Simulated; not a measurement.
# interstitial Li in Si: molecular dynamics

The plan is to see whether the interstitial stays in its void or moves on. The start is relaxed first. Runs: 210 steps of 1.5 fs under a Langevin thermostat at 900 K; 300 steps of 1 fs at constant energy, with velocities drawn for 1260 K. The host cell (diamond) has 16 atoms, cell charge +1; the extra atom is the last.

Program: an electronic-structure code. Level of theory: DFT PBE+D3(BJ), plane waves, PAW, scalar-relativistic, no spin polarisation. These are calculated values, not measurements.

### 1 The starting structure

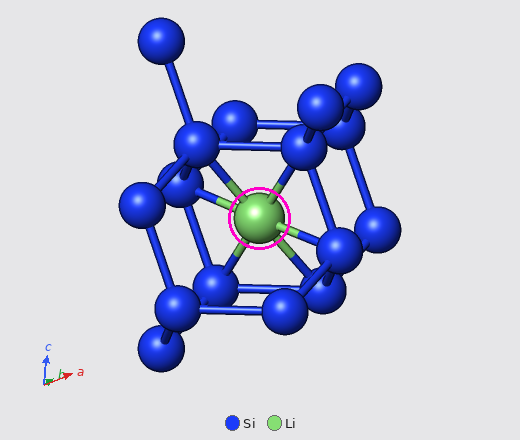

Start, viewed slightly off an axis; silicon blue, lithium green. Each atom of the cell is drawn once, at one copy chosen for all pictures, so bonds across the cell's faces may be missing. Ringed: Li17.

Coordinates:

```
Si Li
1.0
     0.00000    5.43000    5.43000
     5.43000    0.00000    5.43000
     5.43000    5.43000    0.00000
Si Li
16 1
Direct
  0.00000 0.00000 0.00000
  0.12500 0.12500 0.12500
  0.00000 0.00000 0.50000
  0.12500 0.12500 0.62500
  0.00000 0.50000 0.00000
  0.12500 0.62500 0.12500
  0.00000 0.50000 0.50000
  0.12500 0.62500 0.62500
  0.50000 0.00000 0.00000
  0.62500 0.12500 0.12500
  0.50000 0.00000 0.50000
  0.62500 0.12500 0.62500
  0.50000 0.50000 0.00000
  0.62500 0.62500 0.12500
  0.50000 0.50000 0.50000
  0.62500 0.62500 0.62500
  0.81120 0.81039 0.31151
```

### 2 Relaxing the start

Contents of input.yaml:

```yaml
accuracy: low
crystal:
  lattice:
    - [0.0, 5.43, 5.43]
    - [5.43, 0.0, 5.43]
    - [5.43, 5.43, 0.0]
  atoms:
    - { symbol: Si, position: [0.0, 0.0, 0.0] }
    - { symbol: Si, position: [0.125, 0.125, 0.125] }
    - { symbol: Si, position: [0.0, 0.0, 0.5] }
    - { symbol: Si, position: [0.125, 0.125, 0.625] }
    - { symbol: Si, position: [0.0, 0.5, 0.0] }
    - { symbol: Si, position: [0.125, 0.625, 0.125] }
    - { symbol: Si, position: [0.0, 0.5, 0.5] }
    - { symbol: Si, position: [0.125, 0.625, 0.625] }
    - { symbol: Si, position: [0.5, 0.0, 0.0] }
    - { symbol: Si, position: [0.625, 0.125, 0.125] }
    - { symbol: Si, position: [0.5, 0.0, 0.5] }
    - { symbol: Si, position: [0.625, 0.125, 0.625] }
    - { symbol: Si, position: [0.5, 0.5, 0.0] }
    - { symbol: Si, position: [0.625, 0.625, 0.125] }
    - { symbol: Si, position: [0.5, 0.5, 0.5] }
    - { symbol: Si, position: [0.625, 0.625, 0.625] }
    - { symbol: Li, position: [0.8112043, 0.8103875, 0.3115052] }
total_charge: 1
basis:
  ecutwfc: 420.0
kpoints:
  mp_grid: { grid: [2, 2, 2] }
hamiltonian:
  xc: pbe
  dispersion: d3bj
  pseudopotentials: { kind: paw, paw: { folder: soft_1 } }
scf:
  occupations: { method: fermi_dirac, width: 0.05 }
  lower_state_search: "off"
relax:
  f_tol: 0.08
  max_steps: 25
  adjacent_minimum: "off"
```

Run with:

```sh
$ dft run input.yaml --threads 1 --pin off --max-ram 3072MiB --backend cpu --events-out ev --progress --plain --runs-dir out
```

The program printed, shortened:

```text
Warning: RAYON_NUM_THREADS=1 ignored (pool sized by the plan → 1); use --threads N
[...]
Pseudopotentials: kind: paw
Pseudopotential: Si, paw, valence charge 4, recommended cutoff 420 eV (normal), <dir>
Pseudopotential: Li, paw, valence charge 3, recommended cutoff 420 eV (normal), <dir>
Functional definition: PBE
[...]
Crystal: 17 atoms, lattice volume = 320.206 Å³
Basis set: ecut = 420 eV, 6231 PW (Γ), exchange–correlation on 108×108×108 points (8 copies of the dense FFT grid, shifted against one another)
Bands: 50, of which v1, the nominal top of the filled ones, is band 33 counted from 1 (32 counted from 0)
Symmetry: 1 space group operations
Space group: P1 (ITA 1), of the structure as read, at distance tolerance 6.8e-5 Å
k-points: 8
[...]
relax step   1: F+E_penalty+E_count = -10387.38358770 eV  Δ(F+E_penalty+E_count) = +0.000e0 eV  max|allowed force component| = 1.302e0 eV/Å  Δτ_max = 0.0000 Å  (7 SCF iters, dr2 threshold 1.00e-4 eV, accepted)
[...]
relax step   3: F+E_penalty+E_count = -10387.76950013 eV  Δ(F+E_penalty+E_count) = -6.166e-2 eV  max|allowed force component| = 9.139e-2 eV/Å  Δτ_max = 0.0745 Å  (5 SCF iters, dr2 threshold 1.05e-5 eV, accepted)
[...]
relax step   4: F+E_penalty+E_count = -10387.84121776 eV  Δ(F+E_penalty+E_count) = -7.172e-2 eV  max|allowed force component| = 2.895e-1 eV/Å  Δτ_max = 0.2000 Å  (7 SCF iters, accepted)
[...]
SCF iter   4: F=—  HF=-10387.972933 eV  |F-HF|=—  |Δ(HF+E_count)|=   1.56e-5  Δρ=6.77e-5  dr2=3.45e-5  ethr=6.01e-7  ⟨swp⟩=2.1  Hψ=576  notcnv=0  defer=53
```

### 3 More of the same log: start relaxed

Output, continued:

```text
SCF iter   5: F=—  HF=-10387.972903 eV  |F-HF|=—  |Δ(HF+E_count)|=   3.07e-5  Δρ=2.37e-5  dr2=2.30e-6  ethr=5.23e-8  ⟨swp⟩=2.0  Hψ=603  notcnv=0  defer=53
SCF iter   6: F=—  HF=-10387.972905 eV  |F-HF|=—  |Δ(HF+E_count)|=   1.73e-6  Δρ=6.18e-6  dr2=1.86e-7  ethr=3.48e-9  ⟨swp⟩=2.0  Hψ=612  notcnv=0  defer=53
SCF iter   7: F=-10387.972905 eV  HF=-10387.972905 eV  |F-HF|=5.34e-9  |Δ(HF+E_count)|=   1.36e-7  Δρ=1.20e-6  dr2=7.80e-9  ethr=1.52e-10  ⟨swp⟩=4.2  Hψ=1213  notcnv=0
SCF 5 converged in 7 iterations: F = -10387.972905 eV  dr2 = 7.80e-9
relax step   5: F+E_penalty+E_count = -10387.97290465 eV  Δ(F+E_penalty+E_count) = -1.317e-1 eV  max|allowed force component| = 3.854e-1 eV/Å  Δτ_max = 0.1952 Å  (7 SCF iters, accepted)
SCF iter   1: F=—  HF=-10388.132170 eV  |F-HF|=—  |Δ(HF+E_count)|=         —  Δρ=4.25e-3  dr2=7.58e-2  ethr=1.22e-3  ⟨swp⟩=4.5  Hψ=1055  notcnv=0  defer=50
preconditioner: auto → Resta (q_TF=auto, 2.097 Å⁻¹)  ε∞=5.3  [insulator: Δε(μ)=0.494 eV  Ē_g=7.971 eV  σ=0.050 eV  W_gap=0.99  n_scr=58 (ndim 8)  ℏωp=16.6 eV  f_vac=0.000  D(μ)=0.11/eV (n_scr^D=0)  ε∞_Penn≈5.3]
SCF iter   2: F=—  HF=-10388.127481 eV  |F-HF|=—  |Δ(HF+E_count)|=   4.69e-3  Δρ=2.28e-3  dr2=1.98e-2  ethr=1.15e-4  ⟨swp⟩=2.1  Hψ=524  notcnv=0  defer=50
SCF iter   3: F=—  HF=-10388.127257 eV  |F-HF|=—  |Δ(HF+E_count)|=   2.24e-4  Δρ=2.95e-4  dr2=3.60e-4  ethr=3.00e-5  ⟨swp⟩=2.0  Hψ=651  notcnv=0  defer=50
SCF iter   4: F=-10388.127248 eV  HF=-10388.127259 eV  |F-HF|=1.14e-5  |Δ(HF+E_count)|=   2.26e-6  Δρ=6.30e-5  dr2=3.31e-5  ethr=1.52e-7  ⟨swp⟩=3.5  Hψ=1418  notcnv=0
SCF 6 converged in 4 iterations: F = -10388.127248 eV  dr2 = 3.31e-5
relax step   6: F+E_penalty+E_count = -10388.12724769 eV  Δ(F+E_penalty+E_count) = -1.543e-1 eV  max|allowed force component| = 3.657e-1 eV/Å  Δτ_max = 0.1945 Å  (4 SCF iters, dr2 threshold 1.00e-4 eV, accepted)
SCF iter   1: F=—  HF=-10388.265677 eV  |F-HF|=—  |Δ(HF+E_count)|=         —  Δρ=4.42e-3  dr2=8.84e-2  ethr=1.27e-3  ⟨swp⟩=4.6  Hψ=1059  notcnv=0  defer=52
preconditioner: auto → Resta (q_TF=auto, 2.097 Å⁻¹)  ε∞=5.3  [insulator: Δε(μ)=0.606 eV  Ē_g=7.977 eV  σ=0.050 eV  W_gap=1.00  n_scr=58 (ndim 8)  ℏωp=16.6 eV  f_vac=0.000  D(μ)=0.06/eV (n_scr^D=0)  ε∞_Penn≈5.3]
SCF iter   2: F=—  HF=-10388.257546 eV  |F-HF|=—  |Δ(HF+E_count)|=   8.13e-3  Δρ=2.38e-3  dr2=2.33e-2  ethr=1.34e-4  ⟨swp⟩=2.4  Hψ=531  notcnv=0  defer=48
SCF iter   3: F=—  HF=-10388.256128 eV  |F-HF|=—  |Δ(HF+E_count)|=   1.42e-3  Δρ=3.13e-4  dr2=4.05e-4  ethr=3.53e-5  ⟨swp⟩=2.0  Hψ=680  notcnv=0  defer=48
SCF iter   4: F=-10388.256106 eV  HF=-10388.256122 eV  |F-HF|=1.62e-5  |Δ(HF+E_count)|=   6.25e-6  Δρ=6.54e-5  dr2=3.79e-5  ethr=1.52e-7  ⟨swp⟩=3.4  Hψ=1442  notcnv=0
SCF 7 converged in 4 iterations: F = -10388.256106 eV  dr2 = 3.79e-5
relax step   7: F+E_penalty+E_count = -10388.25610565 eV  Δ(F+E_penalty+E_count) = -1.289e-1 eV  max|allowed force component| = 2.124e-1 eV/Å  Δτ_max = 0.1965 Å  (4 SCF iters, dr2 threshold 1.00e-4 eV, accepted)
SCF iter   1: F=—  HF=-10388.354632 eV  |F-HF|=—  |Δ(HF+E_count)|=         —  Δρ=7.14e-3  dr2=1.45e-1  ethr=3.07e-3  ⟨swp⟩=4.1  Hψ=1129  notcnv=0  defer=48
preconditioner: auto → Resta (q_TF=auto, 2.097 Å⁻¹)  ε∞=5.3  [insulator: Δε(μ)=0.628 eV  Ē_g=7.988 eV  σ=0.050 eV  W_gap=1.00  n_scr=58 (ndim 8)  ℏωp=16.6 eV  f_vac=0.000  D(μ)=0.05/eV (n_scr^D=0)  ε∞_Penn≈5.3]
SCF iter   2: F=—  HF=-10388.344915 eV  |F-HF|=—  |Δ(HF+E_count)|=   9.72e-3  Δρ=4.05e-3  dr2=4.42e-2  ethr=2.20e-4  ⟨swp⟩=2.0  Hψ=518  notcnv=0  defer=48
SCF iter   3: F=—  HF=-10388.342591 eV  |F-HF|=—  |Δ(HF+E_count)|=   2.32e-3  Δρ=3.52e-4  dr2=6.49e-4  ethr=6.70e-5  ⟨swp⟩=2.0  Hψ=549  notcnv=0  defer=48
SCF iter   4: F=—  HF=-10388.342489 eV  |F-HF|=—  |Δ(HF+E_count)|=   1.02e-4  Δρ=1.15e-4  dr2=5.30e-5  ethr=9.83e-7  ⟨swp⟩=2.0  Hψ=591  notcnv=0  defer=48
SCF iter   5: F=-10388.342501 eV  HF=-10388.342500 eV  |F-HF|=6.12e-7  |Δ(HF+E_count)|=   1.17e-5  Δρ=2.47e-5  dr2=3.15e-6  ethr=2.31e-8  ⟨swp⟩=4.9  Hψ=1234  notcnv=0
SCF 8 converged in 5 iterations: F = -10388.342501 eV  dr2 = 3.15e-6
relax step   8: F+E_penalty+E_count = -10388.34250091 eV  Δ(F+E_penalty+E_count) = -8.640e-2 eV  max|allowed force component| = 3.871e-2 eV/Å  Δτ_max = 0.2000 Å  (5 SCF iters, dr2 threshold 1.52e-5 eV, accepted)
iter 1 solved again at ethr=4.75e-9 eV; its pass at ethr=3.10e-3 eV (dr2=3.13e-6 eV) is discarded
SCF iter   1: F=—  HF=-10388.342566 eV  |F-HF|=—  |Δ(HF+E_count)|=         —  Δρ=2.47e-5  dr2=3.13e-6  ethr=4.75e-9  ⟨swp⟩=1.0  Hψ=996  notcnv=0  defer=48
preconditioner: auto → Resta (q_TF=auto, 2.097 Å⁻¹)  ε∞=5.3  [insulator: Δε(μ)=0.637 eV  Ē_g=7.988 eV  σ=0.050 eV  W_gap=1.00  n_scr=58 (ndim 8)  ℏωp=16.6 eV  f_vac=0.000  D(μ)=0.05/eV (n_scr^D=0)  ε∞_Penn≈5.3]
SCF iter   2: F=—  HF=-10388.342501 eV  |F-HF|=—  |Δ(HF+E_count)|=   6.50e-5  Δρ=1.56e-5  dr2=1.19e-6  ethr=4.75e-9  ⟨swp⟩=1.4  Hψ=415  notcnv=0  defer=48
SCF iter   3: F=-10388.342502 eV  HF=-10388.342502 eV  |F-HF|=3.27e-8  |Δ(HF+E_count)|=   7.73e-7  Δρ=3.13e-6  dr2=5.05e-8  ethr=1.52e-10  ⟨swp⟩=3.9  Hψ=1500  notcnv=0
SCF 9 converged in 3 iterations: F = -10388.342502 eV  dr2 = 5.05e-8
relax step   9: F+E_penalty+E_count = -10388.34250181 eV  Δ(F+E_penalty+E_count) = -9.008e-7 eV  max|allowed force component| = 3.820e-2 eV/Å  Δτ_max = 0.0000 Å  (3 SCF iters, accepted)
SCF converged after 3 iterations
Free energy (F): -10388.342502 eV
Harris-Foulkes:  -10388.342502 eV  (|F-HF|=3.27e-8)
Internal energy: -10388.341514 eV  (E = F + TS)
E sigma→0 (E₀):  -10388.342008 eV
Entropy (-TS):   -0.000987 eV (-0.058 meV/atom)
Fermi energy:    6.776599 eV
--- Per-component energies (eV) ---
  E_band       = 8.838069
  E_kinetic    = 665.570016
  E_local      = -518.726102  (includes V_loc(G=0)·N_el)
  E_nonlocal   = 342.771523
  E_hartree    = 165.124308
  E_xc         = -905.087447
  E_vxc        = -766.573177  (∫ρ·V_xc dr)
  E_paw        = -8210.514380  (= ΣΔE_a)
  E_vpaw       = -44.453417  (= ΣTr[D̂ρ^β])
  E_aug_tail   = 0.000859  (compensation charges beyond the density's cutoff)
  E_ewald      = -1922.023064
  E_disp       = -5.457227  (pairwise vdW)
  E_smearing   = -0.000987  (= −TS)
  E_closure    = 0.000000  (closes the sum)
  E_deformation_potential = 13.071136  (in the stress; not in F)
  Σ components = -10388.342502   (vs F -10388.342502, Δ=0.00e0)
--- Forces (eV/Å), atoms counted from 1 ---
  atom   1  Si     0.00571915     0.00592007    -0.00919940
  atom   2  Si     0.00946783     0.00944675     0.00791436
  atom   3  Si     0.01316996     0.01317063     0.01319245
  atom   4  Si     0.01875081     0.01873880     0.01880256
  atom   5  Si     0.00353880    -0.00116992    -0.00112456
  atom   6  Si     0.01562311    -0.00281324    -0.00302182
  atom   7  Si     0.00596939    -0.00946845     0.00596313
  atom   8  Si     0.00930600     0.00796164     0.00935032
  atom   9  Si    -0.00124562     0.00340213    -0.00125299
  atom  10  Si    -0.00248843     0.01511511    -0.00258871
  atom  11  Si    -0.00927172     0.00595438     0.00574654
  atom  12  Si     0.00791810     0.00937248     0.00943289
  atom  13  Si    -0.01746640    -0.01753553    -0.01750488
  atom  14  Si    -0.01688398    -0.01688173    -0.01691643
  atom  15  Si    -0.00110960    -0.00116699     0.00356117
  atom  16  Si    -0.00312448    -0.00301709     0.01580954
  atom  17  Li    -0.03790888    -0.03706526    -0.03820021
  max |Σ_I F_I| component: 3.62e-5 eV/Å
--- Relaxed structure (9 steps of the walk, 9 accepted, 0 SCFs on fresh bases) ---
  F+E_penalty+E_count = -10388.34250181 eV   max|allowed force component| = 3.820e-2 eV/Å
  atoms:
    - { symbol: Si, position: [0.005508756517910837, 0.005458215170495319, -0.00018122270851773491] }
    - { symbol: Si, position: [0.12759887400204653, 0.12754793985174515, 0.12936066946906605] }
    - { symbol: Si, position: [0.0018798746606557433, 0.0018284693738398346, 0.5018985726958684] }
    - { symbol: Si, position: [0.1260539278243026, 0.12600135187195885, 0.6260739162161248] }
    - { symbol: Si, position: [0.006846305665345276, 0.5014653342844817, 0.0015311611852616425] }
    - { symbol: Si, position: [0.13712475549491815, 0.6257484235534183, 0.12581526356150402] }
    - { symbol: Si, position: [0.005505904793455307, 0.49974553540411243, 0.5055252703848305] }
    - { symbol: Si, position: [0.12759487790682433, 0.6292914354528614, 0.627613605680036] }
    - { symbol: Si, position: [0.5015166964264084, 0.00679818932897594, 0.0015341003272629772] }
    - { symbol: Si, position: [0.6258009962962838, 0.13707596965456445, 0.12581868444655375] }
    - { symbol: Si, position: [0.4997990922491251, 0.00545740264075012, 0.5055273310165558] }
    - { symbol: Si, position: [0.6293425359050052, 0.12754698963863553, 0.6276166042373408] }
    - { symbol: Si, position: [0.5052863100206726, 0.5052376974079928, 0.005303864548738435] }
    - { symbol: Si, position: [0.627983316218679, 0.6279332393266166, 0.12800110333771664] }
    - { symbol: Si, position: [0.5015129164429154, 0.5014644738347657, 0.5068640510471308] }
    - { symbol: Si, position: [0.6257962633938622, 0.6257470844428351, 0.6371431743994026] }
    - { symbol: Li, position: [0.75605289618159, 0.7560397487619517, 0.25605905015512564] }
```

It took 37 s on 1 thread of Arm Neoverse V2, shared host; peak memory 0.52 GiB.

Relaxation path:

```
step  energy from step 1 (eV/cell)  largest force component (eV/Å)
   1                        0.0000                          1.3024
   2                       -0.3243                          0.4107
   3                       -0.3859                          0.0914
   4                       -0.4576                          0.2895
   5                       -0.5893                          0.3854
   6                       -0.7437                          0.3657
   7                       -0.8725                          0.2124
   8                       -0.9589                          0.0387
   9                       -0.9589                          0.0382
```

Step 1 is the start. Step 9 solves the same geometry again.

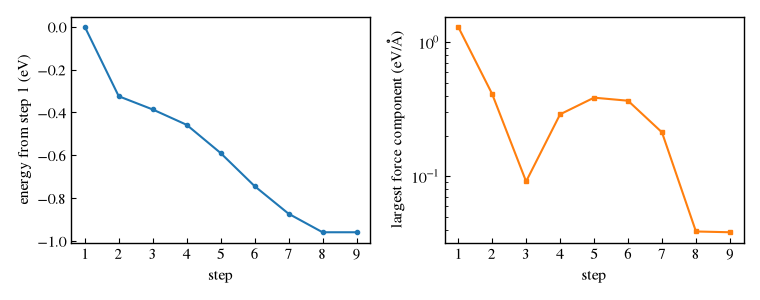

How energy and force went from step to step.

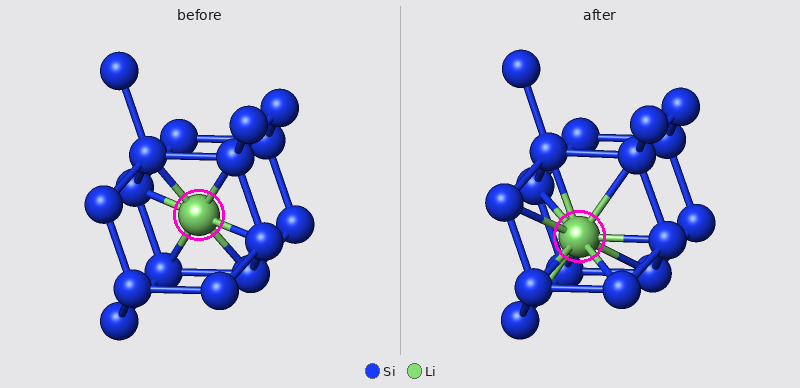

The structure before (left) and after (right), drawn at the same scale. Each atom of the cell is drawn once, at one copy chosen for all pictures, so bonds across the cell's faces may be missing.

Largest move: Li17, 1.03 Å.

### 4 Run 1

210 steps of 1.5 fs under a Langevin thermostat at 900 K, from the relaxed start.

Contents of input.yaml:

```yaml
accuracy: low
crystal:
  lattice:
    - [0.0, 5.43, 5.43]
    - [5.43, 0.0, 5.43]
    - [5.43, 5.43, 0.0]
  atoms:
    - { symbol: Si, position: [0.00550876, 0.00545822, -0.00018122] }
    - { symbol: Si, position: [0.12759887, 0.12754794, 0.12936067] }
    - { symbol: Si, position: [0.00187987, 0.00182847, 0.50189857] }
    - { symbol: Si, position: [0.12605393, 0.12600135, 0.62607392] }
    - { symbol: Si, position: [0.00684631, 0.50146533, 0.00153116] }
    - { symbol: Si, position: [0.13712476, 0.62574842, 0.12581526] }
    - { symbol: Si, position: [0.0055059, 0.49974554, 0.50552527] }
    - { symbol: Si, position: [0.12759488, 0.62929144, 0.62761361] }
    - { symbol: Si, position: [0.5015167, 0.00679819, 0.0015341] }
    - { symbol: Si, position: [0.625801, 0.13707597, 0.12581868] }
    - { symbol: Si, position: [0.49979909, 0.0054574, 0.50552733] }
    - { symbol: Si, position: [0.62934254, 0.12754699, 0.6276166] }
    - { symbol: Si, position: [0.50528631, 0.5052377, 0.00530386] }
    - { symbol: Si, position: [0.62798332, 0.62793324, 0.1280011] }
    - { symbol: Si, position: [0.50151292, 0.50146447, 0.50686405] }
    - { symbol: Si, position: [0.62579626, 0.62574708, 0.63714317] }
    - { symbol: Li, position: [0.7560529, 0.75603975, 0.25605905] }
total_charge: 1
basis:
  ecutwfc: 420.0
kpoints:
  mp_grid: { grid: [2, 2, 2] }
hamiltonian:
  xc: pbe
  dispersion: d3bj
  pseudopotentials: { kind: paw, paw: { folder: soft_1 } }
scf:
  occupations: { method: fermi_dirac, width: 0.05 }
  lower_state_search: "off"
md:
  timestep: 1.5
  n_steps: 210
  ensemble: nvt_langevin
  temperature: 900.0
  initial_velocities: maxwell_boltzmann
  seed: 168815
  friction: 0.05
```

Run with:

```sh
$ dft run input.yaml --threads 1 --pin off --max-ram 3072MiB --backend cpu --events-out ev --progress --plain --runs-dir out
```

The program printed, shortened:

```text
Warning: md: disabling space-group detection — thermal motion breaks the input geometry's symmetry, so no spatial operation reduces the k-mesh or symmetrises the density; time reversal is kept, so that k and −k are solved as one point where they differ and the mesh holds both, and exact [...]
Warning: RAYON_NUM_THREADS=1 ignored (pool sized by the plan → 1); use --threads N
[...]
Pseudopotentials: kind: paw
Pseudopotential: Si, paw, valence charge 4, recommended cutoff 420 eV (normal), <dir>
Pseudopotential: Li, paw, valence charge 3, recommended cutoff 420 eV (normal), <dir>
Functional definition: PBE
[...]
md step     4: t =     6.00 fs  T =   671.6 K  F+E_penalty+E_count = -10388.11311518 eV  E_kin = 1.475892 eV  (6 SCF iters)
[...]
md step     8: t =    12.00 fs  T =   507.4 K  F+E_penalty+E_count = -10387.81934874 eV  E_kin = 1.114952 eV  (5 SCF iters)
[...]
md step    12: t =    18.00 fs  T =   487.7 K  F+E_penalty+E_count = -10387.55608411 eV  E_kin = 1.071777 eV  (5 SCF iters)
[...]
md step    15: t =    22.50 fs  T =   514.4 K  F+E_penalty+E_count = -10387.49554069 eV  E_kin = 1.130340 eV  (5 SCF iters)
md step    16: t =    24.00 fs  T =   556.6 K  F+E_penalty+E_count = -10387.48375750 eV  E_kin = 1.223099 eV  (5 SCF iters)
```

### 5 More of the same log: dynamics from the start

Output, continued, shortened:

```text
md step    17: t =    25.50 fs  T =   724.2 K  F+E_penalty+E_count = -10387.46168621 eV  E_kin = 1.591428 eV  (5 SCF iters)
[...]
md step    29: t =    43.50 fs  T =  1017.4 K  F+E_penalty+E_count = -10386.84122997 eV  E_kin = 2.235693 eV  (5 SCF iters)
[...]
md step    41: t =    61.50 fs  T =   817.9 K  F+E_penalty+E_count = -10386.53100074 eV  E_kin = 1.797310 eV  (5 SCF iters)
[...]
md step    53: t =    79.50 fs  T =   834.7 K  F+E_penalty+E_count = -10385.96101191 eV  E_kin = 1.834246 eV  (6 SCF iters)
[...]
WARN: dispersion: an atom stands within reach of a switch of its C6 between two reference coordination numbers of its element: through that C6 alone, e_disp changes by 0.025 eV or more while the distances to its neighbours run over a stretch of 0
[...]
  atom   2  Si     0.40505216    -0.56571952    -0.00369619
  atom   3  Si     0.38606771     1.35543780     0.44125946
  atom   4  Si     0.57146694    -0.22125728    -0.42707136
  atom   5  Si     0.53080705     0.15329245     0.82904806
  atom   6  Si    -0.37324685     0.87811714     0.50780650
  atom   7  Si    -0.54000018    -0.27443493    -1.22074978
  atom   8  Si    -0.05495913    -0.40587152    -0.56498684
[...]
--- Band table (eV; the first three rows and the last of 8) ---
[...]
--- MD trajectory: 210 steps, t = 0.0 → 315.0 fs ---
  final state: T = 983.8 K   F+E_penalty+E_count = -10386.64908652 eV   E_kin = 2.161861 eV
```

Wall time 14 min (1 thread of Arm Neoverse V2, shared host); peak memory 0.67 GiB.

(Part 1 of 3 ends here.)
